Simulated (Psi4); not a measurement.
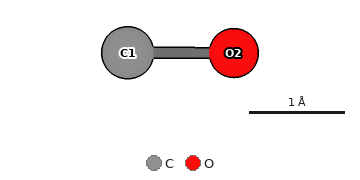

**Figure 1.** The input geometry (ball-and-stick view, seen on its broad side; atoms are numbered from 1 in the order of the input).

# CO: geometry relaxation (part 1 of 3)

The run: geometry relaxation of CO. Method and program: SVWN-RPA/3-21G, RKS (Psi4 1.11).

The geometry comes from this level: MMFF94 from SMILES.

### Input (co.py)
```python
import psi4
from rdkit import Chem
from rdkit.Chem import AllChem

psi4.set_memory('1600 MB')
psi4.set_num_threads(1)
psi4.set_output_file('co.out', False)

rd = Chem.AddHs(Chem.MolFromSmiles('[C-]#[O+]'))
AllChem.EmbedMolecule(rd, randomSeed=174)
AllChem.MMFFOptimizeMolecule(rd, maxIters=2000)
atoms = '\n'.join(Chem.MolToXYZBlock(rd).splitlines()[2:])
m = psi4.geometry('0 1\n' + atoms + '')

psi4.set_options({
    'geom_maxiter': 60,
})

result = psi4.optimize('svwn/3-21G')
print(f'total energy {result:.8f} hartree = {result * 27.211386:.5f} eV')
print(m.to_string(dtype='xyz', units='Angstrom'))
for k, v in sorted(psi4.core.scalar_variables().items()):
    print(f'{k:45s} {v:18.10f}')
```

Launch command:
```bash
python co.py
```

### What the program printed
```
Psi4 1.11 release

gradient() will perform analytic gradient computation.

   => Loading Basis Set <=

    Name: 3-21G
    Role: ORBITAL
    Keyword: BASIS

         ---------------------------------------------------------
                                   SCF
                              RKS Reference
                        1 Threads,   1525 MiB Core
         ---------------------------------------------------------

  ==> Geometry <==

    Molecular point group: c2v
    Full point group: C_inf_v

    Geometry (in Angstrom), charge = 0, multiplicity = 1:

       Center              X                  Y                   Z               Mass
    ------------   -----------------  -----------------  -----------------  -----------------
         C            0.000000000000     0.000000000000     0.638884374918    12.000000000000
         O            0.000000000000     0.000000000000    -0.479315625082    15.994914619570

  Running in c2v symmetry.

  Rotational constants: A = ************  B =      1.96641  C =      1.96641 [cm^-1]
  Rotational constants: A = ************  B =  58951.41021  C =  58951.41021 [MHz]
  Nuclear repulsion =   22.715530416884274

  Charge       = 0
  Multiplicity = 1
  Electrons    = 14
  Nalpha       = 7
  Nbeta        = 7

  ==> Algorithm <==

  SCF Algorithm Type is DF.
  DIIS enabled.
  MOM disabled.
  Fractional occupation disabled.
  Guess Type is SAD.
  Energy threshold   = 1.00e-08
  Density threshold  = 1.00e-08
  Integral threshold = 1.00e-12

  ==> Primary Basis <==

  Basis Set: 3-21G
    Blend: 3-21G
    Number of shells: 10
    Number of basis functions: 18
    Number of Cartesian functions: 18
    Spherical Harmonics?: false
    Max angular momentum: 1

  ==> DFT Potential <==

   => LibXC <=

    Version 7.1.2

   => Composite Functional: SVWN <=

    Slater exchange
    Vosko, Wilk & Nusair (VWN5_RPA)

    Deriv               =              1
    GGA                 =          FALSE
    Meta                =          FALSE

    Exchange Hybrid     =          FALSE
    MP2 Hybrid          =          FALSE

   => Exchange Functionals <=

    1.0000         XC_LDA_X

   => Correlation Functionals <=

    1.0000   XC_LDA_C_VWN_RPA

   => LibXC Density Thresholds  <==

    XC_LDA_C_VWN_RPA:  1.00E-15
    XC_LDA_X:  1.00E-15

   => Molecular Quadrature <=

    Radial Scheme          =       TREUTLER
    Pruning Scheme         =           NONE
    Nuclear Scheme         =       TREUTLER

    Blocking Scheme        =         OCTREE
    BS radius alpha        =              1
    Pruning alpha          =              1
    Radial Points          =             75
    Spherical Points       =            302
    Total Points           =          42141
    Total Blocks           =            369
    Max Points             =            256
    Max Functions          =             18
    Weights Tolerance      =       1.00E-15

   => Loading Basis Set <=

    Name: (3-21G AUX)
    Role: JKFIT
    Keyword: DF_BASIS_SCF

  ==> Integral Setup <==

  DFHelper Memory: AOs need 0.001 GiB; user supplied 1.112 GiB.
  SCF_SUBTYPE=INCORE selected. In-core MEM_DF algorithm will be used.
  Using in-core AOs.

  ==> MemDFJK: Density-Fitted J/K Matrices <==

    J tasked:                   Yes
    K tasked:                    No
    wK tasked:                   No
    Memory [MiB]:              1139
    Algorithm:                 Core
    Schwarz Cutoff:           1E-12
    Mask sparsity (%):       0.0000
    Fitting Condition:        1E-10

   => Auxiliary Basis Set <=

  Basis Set: (3-21G AUX)
    Blend: DEF2-UNIVERSAL-JKFIT
    Number of shells: 50
    Number of basis functions: 182
    Number of Cartesian functions: 182
    Spherical Harmonics?: false
    Max angular momentum: 4

  Cached 100.0% of DFT collocation blocks in 0.005 [GiB].

  Minimum eigenvalue in the overlap matrix is 4.3210513345E-02.
  Reciprocal condition number of the overlap matrix is 1.4553146577E-02.
    Using symmetric orthogonalization.

  ==> Pre-Iterations <==

  SCF Guess: Superposition of Atomic Densities via on-the-fly atomic UHF (no occupation information).

   -------------------------
    Irrep   Nso     Nmo
   -------------------------
     A1        10      10
     A2         0       0
     B1         4       4
     B2         4       4
   -------------------------
    Total      18      18
   -------------------------

  ==> Iterations <==

                           Total Energy        Delta E     RMS |[F,P]|

   @DF-RKS iter SAD:  -111.75766883094479   -1.11758e+02   0.00000e+00
   @DF-RKS iter   1:  -112.02774767782829   -2.70079e-01   2.42261e-02 ADIIS/DIIS
   @DF-RKS iter   2:  -112.00632424215200    2.14234e-02   3.35407e-02 ADIIS/DIIS
   @DF-RKS iter   3:  -112.03930995456638   -3.29857e-02   1.69715e-02 ADIIS/DIIS
   @DF-RKS iter   4:  -112.05503964566938   -1.57297e-02   2.20221e-03 ADIIS/DIIS
   @DF-RKS iter   5:  -112.05530574773212   -2.66102e-04   1.93262e-05 DIIS
   @DF-RKS iter   6:  -112.05530577963157   -3.18994e-08   3.23383e-06 DIIS
   @DF-RKS iter   7:  -112.05530578012666   -4.95092e-10   4.83551e-07 DIIS
   @DF-RKS iter   8:  -112.05530578013912   -1.24629e-11   2.16216e-08 DIIS
   @DF-RKS iter   9:  -112.05530578013921   -8.52651e-14   6.05845e-11 DIIS
  Energy and wave function converged.

  ==> Post-Iterations <==

   Electrons on quadrature grid:
      Ntotal   =   14.0000003536 ; deviation = 3.536e-07

    Orbital Energies [Eh]
    ---------------------

    Doubly Occupied:

       1A1   -18.639832     2A1    -9.853540     3A1    -1.124896
       4A1    -0.506815     1B2    -0.456989     1B1    -0.456989
       5A1    -0.323467

    Virtual:

       2B2    -0.072535     2B1    -0.072535     6A1     0.275052
       3B2     0.602785     3B1     0.602785     7A1     0.765210
       8A1     1.021867     4B2     1.320782     4B1     1.320782
       9A1     1.337169    10A1     2.851023

    Final Occupation by Irrep:
             A1    A2    B1    B2
    DOCC [     5,    0,    1,    1 ]
    NA   [     5,    0,    1,    1 ]
    NB   [     5,    0,    1,    1 ]

  @DF-RKS Final Energy:  -112.05530578013921

   => Energetics <=

    Nuclear Repulsion Energy =             22.7155304168842740
    One-Electron Energy =                -197.7059437279631311
    Two-Electron Energy =                  76.1696693915322811
    DFT Exchange-Correlation Energy =     -13.2345618605926152
    Empirical Dispersion Energy =           0.0000000000000000
    VV10 Nonlocal Energy =                  0.0000000000000000
    Total Energy =                       -112.0553057801392072

Computation Completed

Properties will be evaluated at   0.000000,   0.000000,   0.000000 [a0]

Properties computed using the SCF density matrix

 Multipole Moments:

 ------------------------------------------------------------------------------------
     Multipole            Electronic (a.u.)      Nuclear  (a.u.)        Total (a.u.)
 ------------------------------------------------------------------------------------

 L = 1.  Multiply by 2.5417464519 to convert [e a0] to [Debye]
 Dipole X            :          0.0000000            0.0000000            0.0000000
 Dipole Y            :          0.0000000            0.0000000            0.0000000
 Dipole Z            :         -0.1083224           -0.0023031           -0.1106255
 Magnitude           :                                                    0.1106255

 ------------------------------------------------------------------------------------

	total time  =          0 seconds =       0.00 minutes

         ------------------------------------------------------------
                                   SCF GRAD
         ------------------------------------------------------------

  ==> Geometry <==

    Molecular point group: c2v
    Full point group: C_inf_v

    Geometry (in Angstrom), charge = 0, multiplicity = 1:

       Center              X                  Y                   Z               Mass
    ------------   -----------------  -----------------  -----------------  -----------------
         C            0.000000000000     0.000000000000     0.638884374918    12.000000000000
         O            0.000000000000     0.000000000000    -0.479315625082    15.994914619570

  Nuclear repulsion =   22.715530416884274

  ==> Basis Set <==

  Basis Set: 3-21G
    Blend: 3-21G
    Number of shells: 10
    Number of basis functions: 18
    Number of Cartesian functions: 18
    Spherical Harmonics?: false
    Max angular momentum: 1

  ==> DFJKGrad: Density-Fitted SCF Gradients <==

    Gradient:                    1
    J tasked:                  Yes
    K tasked:                   No
    wK tasked:                  No
    Integrals threads:           1
    Memory [MiB]:             1144
    Schwarz Cutoff:          1E-12
    Fitting Condition:       1E-10

   => Auxiliary Basis Set <=

  Basis Set: (3-21G AUX)
    Blend: DEF2-UNIVERSAL-JKFIT
    Number of shells: 50
    Number of basis functions: 182
    Number of Cartesian functions: 182
    Spherical Harmonics?: false
    Max angular momentum: 4

   => Molecular Quadrature <=

    Radial Scheme          =       TREUTLER
    Pruning Scheme         =           NONE
    Nuclear Scheme         =       TREUTLER

    Blocking Scheme        =         OCTREE
    BS radius alpha        =              1
    Pruning alpha          =              1
    Radial Points          =             75
    Spherical Points       =            302
    Total Points           =          42141
    Total Blocks           =            369
    Max Points             =            256
    Max Functions          =             18
    Weights Tolerance      =       1.00E-15

  -Total Gradient:
     Atom            X                  Y                   Z
    ------   -----------------  -----------------  -----------------
       1        0.000000000000     0.000000000000    -0.091137036416
       2        0.000000000000    -0.000000000000     0.091144959543

	total time  =          0 seconds =       0.00 minutes

    			-----------------------------------------

    			 OPTKING 3.0: for geometry optimizations

    			        with contributions from

    			-----------------------------------------

	                            ===> Fragment 1 <==

	 Z (Atomic Numbers)          Masses                          Geom
	       6.000000            12.000000          0.00000000  0.00000000  1.20731649
	       8.000000            15.994915          0.00000000  0.00000000 -0.90577526

	 - Coordinate -           - BOHR/RAD -       - ANG/DEG -
	 R(1,2)           =         2.113092           1.118200

	        --- Internal Coordinate Step in ANG or DEG, aJ/ANG or AJ/DEG ---
	-------------------------------------------------------------------------------
	           Coordinate      Previous         Force          Change          New
	           ----------      --------        ------          ------        ------
	               R(1,2)       1.11820        0.75089        0.03013       1.14833
	-------------------------------------------------------------------------------

	                                 ==> Convergence Check <==

	Measures of convergence in internal coordinates in au.

	Criteria marked as inactive (o), active & met (*), and active & unmet ( ).

	----------------------------------------------------------------------------------------------~
	   Step    Total Energy     Delta E     Max Force     RMS Force      Max Disp      RMS Disp   ~
	----------------------------------------------------------------------------------------------~
	  Convergence Criteria     1.00e-06 *    3.00e-04 *             o    1.20e-03 *             o~
	----------------------------------------------------------------------------------------------~
	     1    -112.05530578   -1.12e+02      9.11e-02      9.11e-02 o    5.69e-02      5.69e-02 o  ~
	----------------------------------------------------------------------------------------------

Next Geometry in Ang
	Fragment 1 (Ang)

	    C   0.0000000000   0.0000000000   0.6539477242
	    O   0.0000000000   0.0000000000  -0.4943789743

    Structure for next step:
    Molecular point group: c2v
    Full point group: C_inf_v

    Geometry (in Angstrom), charge = 0, multiplicity = 1:

    C            0.000000000000     0.000000000000     0.656097285787
    O            0.000000000000     0.000000000000    -0.492229412704

gradient() will perform analytic gradient computation.

  ==> Geometry <==

    Molecular point group: c2v
    Full point group: C_inf_v

    Geometry (in Angstrom), charge = 0, multiplicity = 1:

       Center              X                  Y                   Z               Mass
    ------------   -----------------  -----------------  -----------------  -----------------
         C            0.000000000000     0.000000000000     0.656097285787    12.000000000000
         O            0.000000000000     0.000000000000    -0.492229412704    15.994914619570

  Running in c2v symmetry.
```

The Psi4 run behind this (2 atoms in its input) needed 2.8 s (wall time) on one thread of Intel Xeon 6975P-C (Granite Rapids). The host was shared, so the time is rough.
